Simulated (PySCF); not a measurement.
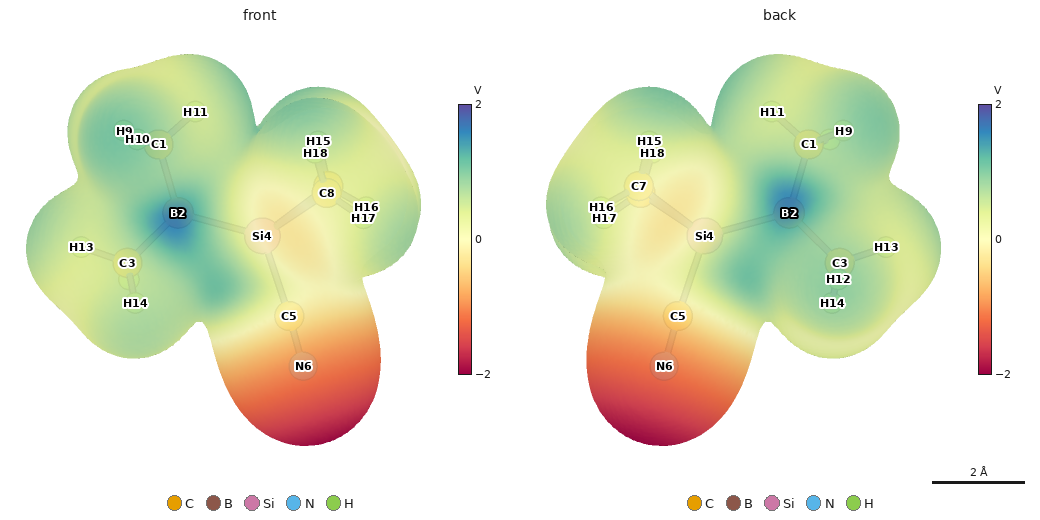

The picture shows: C5H10BNSi (SMILES CB(C)[Si]1(C#N)CC1). The electrostatic potential painted on the density surface at 0.002 e/bohr³, seen from the front and from behind; red is negative and blue positive.

Geometry: GFN2-xTB.

Computed with wB97X-D/def2-SVPD, SCF density, gas phase (PySCF 2.14.0).

Input file:

```
{"job": {"kind": "uv", "xc": "wB97X-D", "basis": "def2-SVPD", "nstates": 8, "ntriplets": 3}, "charge": 0, "multiplicity": 1}
C      1.735604     0.668035     1.164050
B      1.127792     0.048818    -0.152950
C      2.096243    -0.369693    -1.324675
Si    -0.767009    -0.199362    -0.344167
C     -1.572742    -0.854488    -1.894602
N     -2.011557    -1.258821    -2.875553
C     -1.986584    -0.586708     1.080674
C     -2.119478     0.817182     0.553565
H      2.599128     0.104462     1.517065
H      2.112324     1.670197     0.949685
H      1.038074     0.762537     1.994182
H      2.116756    -1.458211    -1.408097
H      3.126112    -0.041299    -1.199091
H      1.748421    -0.017819    -2.296102
H     -1.592073    -0.693852     2.080588
H     -2.817192    -1.250797     0.896071
H     -3.036157     1.053000     0.034553
H     -1.806422     1.613137     1.213147
```

Command:

```sh
OMP_NUM_THREADS=1 python probes_run.py task.json out
```

> Where is the surface potential most negative and most positive?

The most negative region (about −2.0 V) lies over N6, the most positive (about +1.5 V) over B2. N6 is a likely acceptor of a hydrogen bond.

> How polar is the molecule by this calculation?

Its dipole moment is 4.74 D.

The TDDFT wB97X-D/def2-SVPD run behind this (18 atoms in its input) needed 2.1 min on one thread of Arm Neoverse N1, with a peak memory of 1 GiB. The host was shared with other jobs.
